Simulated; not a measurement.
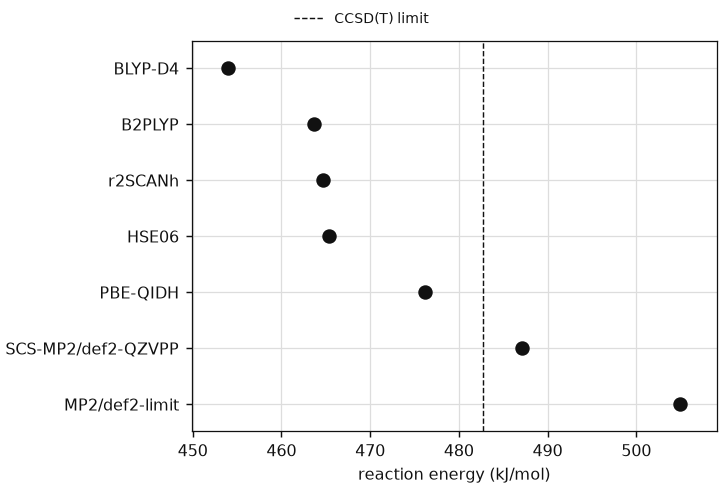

Electronic reaction energy of CH₅ClSi (C[SiH2]Cl) → Cl ([Cl]) [doublet] + CH₅Si (C[SiH2]) [doublet] (SMILES in brackets) at several levels (functionals in def2-TZVPP unless a basis is named), isolated molecules at PBE0-D4 triple-zeta geometries, minima by their frequencies, no zero-point or thermal terms. The line is frozen-core CCSD(T) at the basis limit (MP2 extrapolated from triple and quadruple zeta, plus CCSD(T) less MP2 in a smaller set). B2PLYP and PBE-QIDH hold a correlation term that converges slowly with the basis, so part of the distance to the limit is basis error. No dispersion term is added to B2PLYP, r2SCANh, HSE06 and PBE-QIDH. The distance of SCS-MP2/def2-QZVPP to the limit includes basis error. The limit lies 19.6 kJ/mol from CCSD(T)/def2-TZVPP, so the line itself is uncertain by a part of that.

> What range do the values span, the line included?

From 454.0 kJ/mol (BLYP-D4) to 505.0 kJ/mol (MP2/def2-limit).

> Give the values.

| level | kJ/mol | less CCSD(T) limit |
| --- | --- | --- |
| BLYP-D4 | 454.0 | −28.7 |
| B2PLYP | 463.7 | −19.0 |
| r2SCANh | 464.7 | −18.0 |
| HSE06 | 465.4 | −17.3 |
| PBE-QIDH | 476.1 | −6.5 |
| SCS-MP2/def2-QZVPP | 487.1 | 4.5 |
| MP2/def2-limit | 505.0 | 22.3 |
| CCSD(T) limit | 482.7 | 0.0 |
